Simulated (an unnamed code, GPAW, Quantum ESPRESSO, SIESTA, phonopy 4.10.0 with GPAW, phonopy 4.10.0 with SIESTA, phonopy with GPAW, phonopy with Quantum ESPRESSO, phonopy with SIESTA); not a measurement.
# LaSbTe3 (Pm-3m): zone-centre modes from displaced atoms, part 2 of 3

Aim: the zone-centre modes of LaSbTe3 (Pm-3m) from the forces on displaced atoms, in more than one program.

Quantum ESPRESSO 7.5; DFT LDA, scalar-relativistic, plane waves, JTH PAW pseudopotentials (first level; the others are named where they enter).

So far, highest optical zone-centre mode (no LO-TO term) (cm⁻¹): step 5 (force constants by phonopy, Quantum ESPRESSO LDA (own cell)) 140.

The structure was built from a prototype and need not be the compound's stable phase.

### Step 7. Forces on displaced atoms, GPAW LDA (own cell)

Level of this step: DFT LDA, scalar-relativistic, plane waves, GPAW PAW setups (GPAW).

Input file forces.py:

```python
import os
import numpy as np
from ase.io import read, write
from gpaw import GPAW, PW, FermiDirac
from glob import glob
from ase.parallel import parprint, world

def calculator(label):
    return GPAW(mode=PW(600), xc='LDA', kpts={'size': (6, 6, 6), 'gamma': True}, occupations=FermiDirac(0.1),
                convergence={'forces': 1e-4, 'density': 1e-7}, maxiter=200, txt=label + '.txt')

forces = []
for name in sorted(glob('POSCAR-*')):
    atoms = read(name, format='vasp')
    atoms.calc = calculator(name.replace('POSCAR', 'disp'))
    forces.append(atoms.get_forces())
    parprint(name, 'energy', round(atoms.get_potential_energy(), 6), 'eV  largest force', round(float(abs(forces[-1]).max()), 5), 'eV/A', flush=True)
if world.rank == 0:
    np.save('forces.npy', np.array(forces))
```

Input file POSCAR:

```
La Sb Te
 1.0000000000000000
     5.5590572999999992    0.0000000000000000    0.0000000000000000
     0.0000000000000000    5.5590572999999992    0.0000000000000000
     0.0000000000000000    0.0000000000000000    5.5590572999999992
 La  Sb  Te 
   1   1   3
Direct
  0.0000000000000000  0.0000000000000000  0.0000000000000000
  0.5000000000000000  0.5000000000000000  0.5000000000000000
  0.5000000000000000  0.5000000000000000  0.0000000000000000
  0.5000000000000000  0.0000000000000000  0.5000000000000000
  0.0000000000000000  0.5000000000000000  0.5000000000000000
```

Input file displace.py:

```python
import phonopy
from phonopy.interface.calculator import read_crystal_structure, write_supercells_with_displacements

cell, info = read_crystal_structure('POSCAR', interface_mode='vasp')
ph = phonopy.Phonopy(cell, supercell_matrix=[1, 1, 1], primitive_matrix='P')
ph.generate_displacements(distance=0.03)
write_supercells_with_displacements('vasp', ph.supercell, ph.supercells_with_displacements)
ph.save('phonopy_disp.yaml')
print(len(ph.supercells_with_displacements), 'displaced supercells of', len(ph.supercell), 'atoms')
```

Launch:

```bash
> python displace.py
> mpirun -n 4 gpaw python forces.py
```

Log:

```text
POSCAR-001 energy -23.374605 eV  largest force 0.06857 eV/A
POSCAR-002 energy -23.373791 eV  largest force 0.09806 eV/A
POSCAR-003 energy -23.372569 eV  largest force 0.14232 eV/A
```

Worked out from the results:

| Property | Result |
| --- | --- |
| net force left over, by displaced cell | 0, 0, 0 eV/Å |

The largest force components lie between 0.069 and 0.14 eV/Å.

### Step 8. From forces to phonons, GPAW LDA (own cell)

Input file phonons.py:

```python
import numpy as np
import phonopy

ph = phonopy.load('phonopy_disp.yaml', produce_fc=False, is_nac=False)
f = np.load('forces.npy')
ph.forces = f - f.mean(axis=1, keepdims=True)
ph.produce_force_constants()
ph.symmetrize_force_constants()
ph.run_qpoints([[0, 0, 0]])
print('THz', np.round(ph.qpoints.frequencies[0], 3))
ph.set_irreps([0, 0, 0], degeneracy_tolerance=0.05)
ph.show_irreps()
```

Launch:

```bash
> python phonons.py
```

Log:

```text
THz [-2.889 -2.889 -2.889 -2.086 -2.086 -2.086 -1.536 -1.536 -1.536 -0.
  0.     0.     4.159  4.159  4.159]

-------------------------------
  Irreducible representations
-------------------------------
q-point: [0. 0. 0.]
Point group: m-3m
Point group at q-point: m-3m

Original rotation matrices:

     1         2         3         4         5         6
 --------  --------  --------  --------  --------  --------
  1  0  0  -1  0  0   0 -1  0   0  1  0  -1  0  0   1  0  0
  0  1  0   0 -1  0   1  0  0  -1  0  0   0 -1  0   0  1  0
  0  0  1   0  0 -1   0  0  1   0  0 -1   0  0  1   0  0 -1

     7         8         9        10        11        12
 --------  --------  --------  --------  --------  --------
  0  1  0   0 -1  0   1  0  0  -1  0  0   0 -1  0   0  1  0
 -1  0  0   1  0  0   0 -1  0   0  1  0  -1  0  0   1  0  0
  0  0  1   0  0 -1   0  0 -1   0  0  1   0  0 -1   0  0  1

    13        14        15        16        17        18
 --------  --------  --------  --------  --------  --------
 -1  0  0   1  0  0   0  1  0   0 -1  0   0  0  1   0  0 -1
  0  1  0   0 -1  0   1  0  0  -1  0  0   1  0  0  -1  0  0
  0  0 -1   0  0  1   0  0 -1   0  0  1   0  1  0   0 -1  0

    19        20        21        22        23        24
 --------  --------  --------  --------  --------  --------
  0  0  1   0  0 -1   0  0  1   0  0 -1   0  0  1   0  0 -1
  0 -1  0   0  1  0  -1  0  0   1  0  0   0  1  0   0 -1  0
  1  0  0  -1  0  0   0 -1  0   0  1  0  -1  0  0   1  0  0

    25        26        27        28        29        30
 --------  --------  --------  --------  --------  --------
  0  0 -1   0  0  1   0  0 -1   0  0  1   0  0 -1   0  0  1
  1  0  0  -1  0  0   0 -1  0   0  1  0  -1  0  0   1  0  0
  0 -1  0   0  1  0  -1  0  0   1  0  0   0  1  0   0 -1  0

    31        32        33        34        35        36
 --------  --------  --------  --------  --------  --------
  0  0 -1   0  0  1   0  1  0   0 -1  0   1  0  0  -1  0  0
[...]
37        38        39        40        41        42
 --------  --------  --------  --------  --------  --------
[...]
43        44        45        46        47        48
 --------  --------  --------  --------  --------  --------
[...]
Transformation matrix:

 1.000  0.000  0.000
 0.000  1.000  0.000
 0.000  0.000  1.000

Rotation matrices after transformation matrix:

     E         i        C4        S4       C4^2       sgh
 --------  --------  --------  --------  --------  --------
[...]
C4        S4       C4^2       sgh       C2        sgd
 --------  --------  --------  --------  --------  --------
[...]
C4^2       sgh       C2        sgd       C3        S6
 --------  --------  --------  --------  --------  --------
[...]
C2        sgd       C3        S6        C4        S4
 --------  --------  --------  --------  --------  --------
[...]
C3        S6        C2        sgd       C3        S6
 --------  --------  --------  --------  --------  --------
[...]
C4        S4        C3        S6        C4        S4
 --------  --------  --------  --------  --------  --------
[...]
0  1  0   0 -1  0   0  0  1   0  0 -1   0  0  1   0  0 -1
  1  0  0  -1  0  0   1  0  0  -1  0  0   0 -1  0   0  1  0

    C3        S6        C2        sgd       C3        S6
 --------  --------  --------  --------  --------  --------
  0 -1  0   0  1  0  -1  0  0   1  0  0   0 -1  0   0  1  0
  0  0  1   0  0 -1   0  0  1   0  0 -1   0  0 -1   0  0  1
 -1  0  0   1  0  0   0  1  0   0 -1  0   1  0  0  -1  0  0

    C2        sgd       C3        S6        C4        S4
 --------  --------  --------  --------  --------  --------
 -1  0  0   1  0  0   0  1  0   0 -1  0   1  0  0  -1  0  0
  0  0 -1   0  0  1   0  0 -1   0  0  1   0  0 -1   0  0  1
  0 -1  0   0  1  0  -1  0  0   1  0  0   0  1  0   0 -1  0

Character table:

  1 (  -2.889): T1u
    ( 3,   0.0) ( 3, 180.0) ( 1,   0.0) ( 1, 180.0) ( 1, 180.0) ( 1,   0.0)
    ( 1,   0.0) ( 1, 180.0) ( 1, 180.0) ( 1,   0.0) ( 1, 180.0) ( 1,   0.0)
    ( 1, 180.0) ( 1,   0.0) ( 1, 180.0) ( 1,   0.0) ( 0,   0.0) ( 0,   0.0)
    ( 1, 180.0) ( 1,   0.0) ( 0,   0.0) ( 0,   0.0) ( 1,   0.0) ( 1, 180.0)
    ( 0,   0.0) ( 0,   0.0) ( 1, 180.0) ( 1,   0.0) ( 0,   0.0) ( 0,   0.0)
    ( 1,   0.0) ( 1, 180.0) ( 0,   0.0) ( 0,   0.0) ( 1,   0.0) ( 1, 180.0)
    ( 0,   0.0) ( 0,   0.0) ( 1, 180.0) ( 1,   0.0) ( 0,   0.0) ( 0,   0.0)
    ( 1, 180.0) ( 1,   0.0) ( 0,   0.0) ( 0,   0.0) ( 1,   0.0) ( 1, 180.0)

  4 (  -2.086): T2u
    ( 3,   0.0) ( 3, 180.0) ( 1, 180.0) ( 1,   0.0) ( 1, 180.0) ( 1,   0.0)
    ( 1, 180.0) ( 1,   0.0) ( 1, 180.0) ( 1,   0.0) ( 1,   0.0) ( 1, 180.0)
    ( 1, 180.0) ( 1,   0.0) ( 1,   0.0) ( 1, 180.0) ( 0,   0.0) ( 0,   0.0)
    ( 1,   0.0) ( 1, 180.0) ( 0,   0.0) ( 0,   0.0) ( 1, 180.0) ( 1,   0.0)
    ( 0,   0.0) ( 0,   0.0) ( 1,   0.0) ( 1, 180.0) ( 0,   0.0) ( 0,   0.0)
    ( 1, 180.0) ( 1,   0.0) ( 0,   0.0) ( 0,   0.0) ( 1, 180.0) ( 1,   0.0)
    ( 0,   0.0) ( 0,   0.0) ( 1,   0.0) ( 1, 180.0) ( 0,   0.0) ( 0,   0.0)
    ( 1,   0.0) ( 1, 180.0) ( 0,   0.0) ( 0,   0.0) ( 1, 180.0) ( 1,   0.0)

  7 (  -1.536): T1u
[...]
10 (  -0.000): T1u
[...]
13 (   4.159): T1u
    ( 3,   0.0) ( 3, 180.0) ( 1,   0.0) ( 1, 180.0) ( 1, 180.0) ( 1,   0.0)
    ( 1,   0.0) ( 1, 180.0) ( 1, 180.0) ( 1,   0.0) ( 1, 180.0) ( 1,   0.0)
    ( 1, 180.0) ( 1,   0.0) ( 1, 180.0) ( 1,   0.0) ( 0,   0.0) ( 0,   0.0)
    ( 1, 180.0) ( 1,   0.0) ( 0,   0.0) ( 0,   0.0) ( 1,   0.0) ( 1, 180.0)
    ( 0,   0.0) ( 0,   0.0) ( 1, 180.0) ( 1,   0.0) ( 0,   0.0) ( 0,   0.0)
    ( 1,   0.0) ( 1, 180.0) ( 0,   0.0) ( 0,   0.0) ( 1,   0.0) ( 1, 180.0)
    ( 0,   0.0) ( 0,   0.0) ( 1, 180.0) ( 1,   0.0) ( 0,   0.0) ( 0,   0.0)
    ( 1, 180.0) ( 1,   0.0) ( 0,   0.0) ( 0,   0.0) ( 1,   0.0) ( 1, 180.0)
```

Numbers from this step:

- highest optical zone-centre mode (no LO-TO term): 138.7 cm⁻¹
- lowest optical zone-centre mode: -96.37 cm⁻¹

No LO-TO term; unit eigenvectors of the mass-weighted matrix. The modes at Γ (shares of kinetic energy by element, %) (negative means imaginary):

| mode | frequency (cm⁻¹) | symmetry | La % | Sb % | Te % |
| --- | --- | --- | --- | --- | --- |
| 1 | -96.4 | T1u | 38 | 14 | 49 |
| 2 | -96.4 | T1u | 38 | 14 | 49 |
| 3 | -96.4 | T1u | 38 | 14 | 49 |
| 4 | -69.6 | T2u | 0 | 0 | 100 |
| 5 | -69.6 | T2u | 0 | 0 | 100 |
| 6 | -69.6 | T2u | 0 | 0 | 100 |
| 7 | -51.2 | T1u | 40 | 51 | 8 |
| 8 | -51.2 | T1u | 40 | 51 | 8 |
| 9 | -51.2 | T1u | 40 | 51 | 8 |
| 10 | 0.0 | T1u | 22 | 19 | 59 |
| 11 | 0.0 | T1u | 22 | 19 | 59 |
| 12 | 0.0 | T1u | 22 | 19 | 59 |
| 13 | 138.7 | T1u | 0 | 16 | 84 |
| 14 | 138.7 | T1u | 0 | 16 | 84 |
| 15 | 138.7 | T1u | 0 | 16 | 84 |

The highest optical mode goes from 140.4 cm⁻¹ in the first level to 138.7 cm⁻¹, in a cell 0.7 % smaller.

### Step 9. The two compared: Quantum ESPRESSO LDA JTH PAW 40 (own cell) and GPAW LDA 600 (own cell)

Modes are matched by rank at each shared wavevector, so modes of unlike symmetry can be paired where their order differs.

Worked out from the results:

```yaml
root_mean_square_difference: 1.01 cm⁻¹
largest_difference: 1.63 cm⁻¹
```

Mode numbers are those of the first run; the acoustic modes at Γ are left out. Frequencies side by side, by row:

```
q (reciprocal lattice)  mode  Quantum ESPRESSO LDA JTH PAW 40 (own cell) (cm⁻¹)  GPAW LDA 600 (own cell) (cm⁻¹)
                 0 0 0     1                                             -96.94                          -96.37
                 0 0 0     2                                             -96.94                          -96.37
                 0 0 0     3                                             -96.94                          -96.37
                 0 0 0     4                                             -70.42                          -69.58
                 0 0 0     5                                             -70.42                          -69.58
                 0 0 0     6                                             -70.42                          -69.58
                 0 0 0     7                                             -51.82                          -51.22
                 0 0 0     8                                             -51.82                          -51.22
                 0 0 0     9                                             -51.82                          -51.22
                 0 0 0    13                                              140.4                           138.7
                 0 0 0    14                                              140.4                           138.7
                 0 0 0    15                                              140.4                           138.7
```

The largest difference on the solved modes is 1.63 cm⁻¹, 1.2 % of the first level's highest frequency.

### Step 10. The level's own cell, SIESTA PBEsol TZP

A level has its own equilibrium cell, which is sought here; levels that aren't relaxed below take the first one's cell. Strictly confined atomic orbitals (TZP) keep the basis small; forces then carry an error of the basis and a ripple from the real-space grid.

This step: DFT PBEsol, numerical atomic orbitals (TZP), PseudoDojo norm-conserving pseudopotentials converted to PSML (SIESTA 5.4.2).

Input file relax.py:

```python
import os
import numpy as np
from ase.io import read, write
from ase.units import Rydberg
from ase.calculators.siesta import Siesta
from ase.calculators.siesta.parameters import Species
from ase.constraints import FixSymmetry
from ase.optimize import BFGS
from ase.filters import FrechetCellFilter

def calculator(label):
    return Siesta(label='siesta', directory=label, command='mpirun -n 4 siesta < PREFIX.fdf > PREFIX.out', xc='PBEsol', basis_set='TZP',
                  energy_shift=0.02 * Rydberg, mesh_cutoff=800 * Rydberg, spin='non-polarized', pseudo_path=os.path.abspath('pseudo'), symlink_pseudos=True,
                  species=[Species(symbol=e, basis_set='TZP', pseudopotential=e + '.psml') for e in ['La', 'Sb', 'Te']],
                  fdf_arguments={'kgrid.MonkhorstPack': ['6 0 0 0.0', '0 6 0 0.0', '0 0 6 0.0'], 'SCF.DM.Tolerance': 1e-6, 'MaxSCFIterations': 200, 'SCF.MustConverge': True,
                                 'ElectronicTemperature': '0.1 eV', 'SCF.Mixer.Weight': 0.2, 'SCF.Mixer.History': 8, 'Diag.ParallelOverK': True,
                                 'Grid.CellSampling': ['0.5 0.5 0.0', '0.5 0.0 0.5', '0.0 0.5 0.5']})

atoms = read('POSCAR')
atoms.set_constraint(FixSymmetry(atoms, symprec=1e-3))
atoms.calc = calculator('relax')
opt = BFGS(FrechetCellFilter(atoms), trajectory='relax.traj')
if not opt.run(fmax=0.002, steps=80):
    raise RuntimeError('relaxation not converged')
print('cell', atoms.cell.cellpar().round(4), 'volume per atom', round(atoms.get_volume() / len(atoms), 4))
```

Input file POSCAR:

```
La Sb Te
 1.0000000000000000
     5.5720311999999970    0.0000000000000000    0.0000000000000000
     0.0000000000000000    5.5720311999999970    0.0000000000000000
     0.0000000000000000    0.0000000000000000    5.5720311999999970
 La  Sb  Te 
   1   1   3
Direct
  0.0000000000000000  0.0000000000000000  0.0000000000000000
  0.5000000000000000  0.5000000000000000  0.5000000000000000
  0.5000000000000000  0.5000000000000000  0.0000000000000000
  0.5000000000000000  0.0000000000000000  0.5000000000000000
  0.0000000000000000  0.5000000000000000  0.5000000000000000
```

Launch:

```bash
> python relax.py
```

Log:

```text
[clock times left out]
Step          Energy          fmax
BFGS:    0   -11962.951612        0.016281
BFGS:    1   -11962.951627        0.014802
BFGS:    2   -11962.951667        0.004701
BFGS:    3   -11962.951668        0.000647
cell [ 5.5698  5.5698  5.5698 90.     90.     90.    ] volume per atom 34.5581
```

No atom moved by 0.005 Å in the relaxation.

Numbers from this step:

| Item | Value |
| --- | --- |
| volume per atom | 34.56 Å³ |

Its volume is 0.1 % below that of the first level.

### Step 11. Forces on displaced atoms, SIESTA PBEsol TZP (own cell)

Input file forces.py:

```python
import os
import numpy as np
from ase.io import read, write
from ase.units import Rydberg
from ase.calculators.siesta import Siesta
from ase.calculators.siesta.parameters import Species
from glob import glob

def calculator(label):
    return Siesta(label='siesta', directory=label, command='mpirun -n 4 siesta < PREFIX.fdf > PREFIX.out', xc='PBEsol', basis_set='TZP',
                  energy_shift=0.02 * Rydberg, mesh_cutoff=800 * Rydberg, spin='non-polarized', pseudo_path=os.path.abspath('pseudo'), symlink_pseudos=True,
                  species=[Species(symbol=e, basis_set='TZP', pseudopotential=e + '.psml') for e in ['La', 'Sb', 'Te']],
                  fdf_arguments={'kgrid.MonkhorstPack': ['6 0 0 0.0', '0 6 0 0.0', '0 0 6 0.0'], 'SCF.DM.Tolerance': 1e-6, 'MaxSCFIterations': 200, 'SCF.MustConverge': True,
                                 'ElectronicTemperature': '0.1 eV', 'SCF.Mixer.Weight': 0.2, 'SCF.Mixer.History': 8, 'Diag.ParallelOverK': True,
                                 'Grid.CellSampling': ['0.5 0.5 0.0', '0.5 0.0 0.5', '0.0 0.5 0.5']})

forces = []
for name in sorted(glob('POSCAR-*')):
    atoms = read(name, format='vasp')
    atoms.calc = calculator(name.replace('POSCAR', 'disp'))
    forces.append(atoms.get_forces())
    print(name, 'energy', round(atoms.get_potential_energy(), 6), 'eV  largest force', round(float(abs(forces[-1]).max()), 5), 'eV/A', flush=True)
np.save('forces.npy', np.array(forces))
```

Input file POSCAR:

```
La Sb Te
 1.0000000000000000
     5.5698040000000004    0.0000000000000000    0.0000000000000000
     0.0000000000000000    5.5698040000000004    0.0000000000000000
     0.0000000000000000    0.0000000000000000    5.5698040000000004
 La  Sb  Te 
   1   1   3
Direct
  0.0000000000000000  0.0000000000000000  0.0000000000000000
  0.5000000000000000  0.5000000000000000  0.5000000000000000
  0.5000000000000000  0.5000000000000000  0.0000000000000000
  0.5000000000000000  0.0000000000000000  0.5000000000000000
  0.0000000000000000  0.5000000000000000  0.5000000000000000
```

displace.py is that of step 7.

Launch:

```bash
> python displace.py
> python forces.py
```

Log:

```text
POSCAR-001 energy -11962.889718 eV  largest force 0.07938 eV/A
POSCAR-002 energy -11962.887412 eV  largest force 0.23025 eV/A
POSCAR-003 energy -11962.886837 eV  largest force 0.23158 eV/A
```

Worked out from the results:

```
net force left over, by displaced cell : 2.40e-4, 2.30e-4, 2.50e-4 eV/Å
```

The largest force components lie between 0.079 and 0.23 eV/Å.

### Step 12. From forces to phonons, SIESTA PBEsol TZP (own cell)

phonons.py is that of step 8.

Launch:

```bash
> python phonons.py
```

Log:

```text
THz [-3.08  -3.08  -3.08  -2.417 -2.417 -2.417 -1.423 -1.423 -1.423 -0.
 -0.     0.     5.642  5.642  5.642]

-------------------------------
  Irreducible representations
-------------------------------
q-point: [0. 0. 0.]
Point group: m-3m
Point group at q-point: m-3m

Original rotation matrices:

     1         2         3         4         5         6
 --------  --------  --------  --------  --------  --------
  1  0  0  -1  0  0   0 -1  0   0  1  0  -1  0  0   1  0  0
  0  1  0   0 -1  0   1  0  0  -1  0  0   0 -1  0   0  1  0
  0  0  1   0  0 -1   0  0  1   0  0 -1   0  0  1   0  0 -1

     7         8         9        10        11        12
 --------  --------  --------  --------  --------  --------
[...]
13        14        15        16        17        18
 --------  --------  --------  --------  --------  --------
[...]
37        38        39        40        41        42
[...]
43        44        45        46        47        48
[...]
Transformation matrix:

 1.000  0.000  0.000
 0.000  1.000  0.000
[...]
C2        sgd       C3        S6        C4        S4
[...]
C3        S6        C2        sgd       C3        S6
[...]
C4        S4        C3        S6        C4        S4
[...]
C3        S6        C2        sgd       C3        S6
 --------  --------  --------  --------  --------  --------
[...]
C2        sgd       C3        S6        C4        S4
 --------  --------  --------  --------  --------  --------
[...]
0  0 -1   0  0  1   0  0 -1   0  0  1   0  0 -1   0  0  1
  0 -1  0   0  1  0  -1  0  0   1  0  0   0  1  0   0 -1  0

Character table:

  1 (  -3.080): T1u
    ( 3,   0.0) ( 3, 180.0) ( 1,   0.0) ( 1, 180.0) ( 1, 180.0) ( 1,   0.0)
    ( 1,   0.0) ( 1, 180.0) ( 1, 180.0) ( 1,   0.0) ( 1, 180.0) ( 1,   0.0)
    ( 1, 180.0) ( 1,   0.0) ( 1, 180.0) ( 1,   0.0) ( 0,   0.0) ( 0,   0.0)
[...]
4 (  -2.417): T2u
[...]
7 (  -1.423): T1u
[...]
10 (  -0.000): T1u
[...]
13 (   5.642): T1u
[...]
( 0,   0.0) ( 0,   0.0) ( 1, 180.0) ( 1,   0.0) ( 0,   0.0) ( 0,   0.0)
    ( 1, 180.0) ( 1,   0.0) ( 0,   0.0) ( 0,   0.0) ( 1,   0.0) ( 1, 180.0)
```

Worked out from the results:

```yaml
highest_optical_zone_centre_mode_no_lo_to_term: 188.2 cm⁻¹
lowest_optical_zone_centre_mode: -102.7 cm⁻¹
```

No LO-TO term; unit eigenvectors of the mass-weighted matrix. Modes at Γ, with each element's share of the kinetic energy (negative means imaginary):

```
mode  frequency (cm⁻¹)  symmetry  La %  Sb %  Te %
   1            -102.7       T1u    42     8    51
   2            -102.7       T1u    42     8    51
   3            -102.7       T1u    42     8    51
   4             -80.6       T2u     0     0   100
   5             -80.6       T2u     0     0   100
   6             -80.6       T2u     0     0   100
   7             -47.5       T1u    37    43    20
   8             -47.5       T1u    37    43    20
   9             -47.5       T1u    37    43    20
  10               0.0       T1u    22    19    59
  11               0.0       T1u    22    19    59
  12               0.0       T1u    22    19    59
  13             188.2       T1u     0    30    70
  14             188.2       T1u     0    30    70
  15             188.2       T1u     0    30    70
```

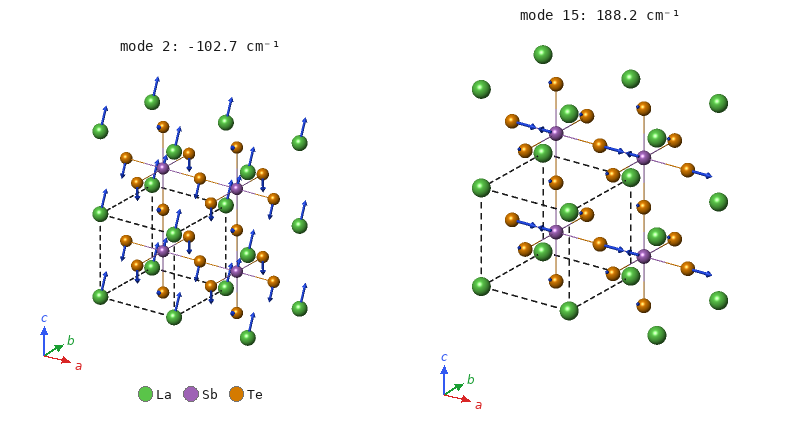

Displacement patterns of modes 2 and 15 at Γ; arrows are exaggerated. 2×1×2 cells are drawn. Some periodic images of atoms are drawn too.

The highest optical mode goes from 140 cm⁻¹ in the first level to 188 cm⁻¹, in a cell 0.1 % smaller.

[end of part 2 of 3]

[Host names and launcher messages were left out of these logs when they were recorded.]

[Logs are printed without paths, hosts, clocks, repeated set-up lines and the standing remarks that a program may print on its own settings, such as how far it seeks lower states.]

[Hosts, paths, dates, database ids (printed as entryN), source tags and the programs' standing remarks are cut or masked in the printed files.]
